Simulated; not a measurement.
# Does disorder add resistance in series? Mo(100) layers with 75 % Al

Two lengths of the disordered region are known. What area resistance does the third give?

**Method.** Plane waves with PAW datasets at their recommended cutoffs (420 eV for most), Fermi-Dirac smearing; ballistic transmission by layer matching. The area resistance is RA = A (h/2e²)(1/T − 1/N), with T the zone-mean transmission per spin and N the lead's channels, both averaged over a few energies near the Fermi level; for magnets each spin is taken apart, with h/e², and the two conduct in parallel. Lateral cell 2x2, PBE, a fresh random draw for each length.

Results; the value marked ? is to be predicted:

```
length (Å)  channels N  RA (fΩ m²)
      6.29       6.677        3.10
      12.6       6.635        4.00
      18.9       6.635           ?
```

**Estimate by hand.**

Ohm's law makes RA linear in the length: the slope is (4.00 − 3.10)/(12.6 − 6.29) = 0.142 fΩ m² per Å, or 142 µΩ cm. Then 4.00 + 0.142 × 6.29. Predicted: 4.89 fΩ m².

What the run gave:

6.59 fΩ m², so the prediction is 26 % too low. The three lengths together give 277 µΩ cm. Single draws scatter; these runs don't part the causes of the miss, and leave the question open.

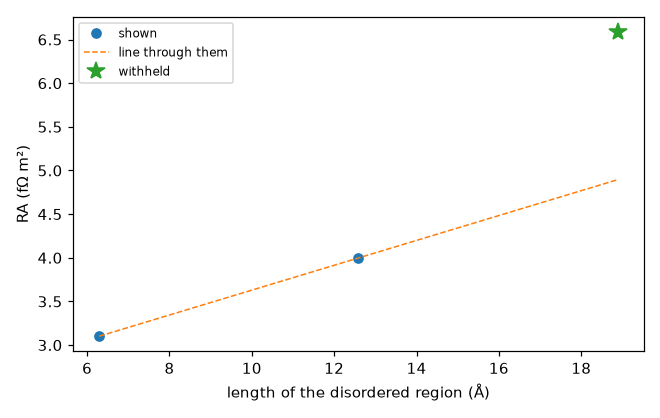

Area resistance against length.

Caveats: The scatterers repeat sideways with the small cell. The slope is a raw one; a model of isotropic scattering puts it 1.00 times the bulk value over these lengths. Atoms sit unrelaxed on the host's lattice, and the pair may not mix at random in practice.

Measured cost of this study's runs, whether or not they are used above (SCF and transmission, PBE, k-mesh 4×4×1, cutoff 420 eV), all on 4 threads of Arm Neoverse V1, shared host:

| formula | atoms | wall time |
| --- | --- | --- |
| Al3Mo11 | 56 | 8.2 min |
| AlMo2 | 72 | 17 min |
| Al9Mo13 | 88 | 24 min |

[Logs are printed without paths, hosts, clocks, repeated set-up lines and the standing remarks that a program may print on its own settings, such as how far it seeks lower states.]
